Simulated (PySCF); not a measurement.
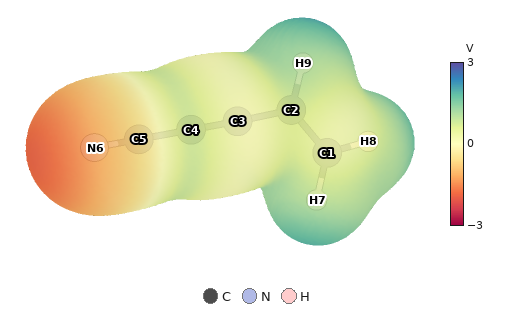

C5H3N (SMILES C=CC#CC#N). The electrostatic potential painted on the density surface at 0.004 e/bohr³, seen at a tilt; red is negative and blue positive.

Geometry: PBE0-D3(BJ)/def2-SVP.

All numbers below come from PySCF, PBE0/def2-SVPD, SCF density, gas phase.

```xyz
9

C    -1.5339   -1.1272   -0.5529
C    -0.4088   -1.0669    0.1762
C     0.4055    0.0884    0.2769
C     1.1257    1.0675    0.3798
C     1.9340    2.1705    0.4950
N     2.6181    3.1067    0.5931
H    -1.8911   -0.2661   -1.1230
H    -2.1222   -2.0465   -0.5923
H    -0.0698   -1.9435    0.7408
```

Describe the electrostatic potential map.

The most negative region (about −1.9 V, or −44 kcal/mol for a unit charge) lies over N6, the most positive (about +2.0 V, or +46 kcal/mol for a unit charge) over H8 and H9. N6 is a likely acceptor of a hydrogen bond.

What dipole moment does the calculation give?

Its dipole moment is 5.19 D.

Cost: the TDDFT PBE0/def2-SVPD run behind this (9 atoms in its input) needed 19 s of wall time on one thread of Intel Xeon Platinum 8259CL, with a peak memory of 0.64 GiB. The host was shared with other jobs.
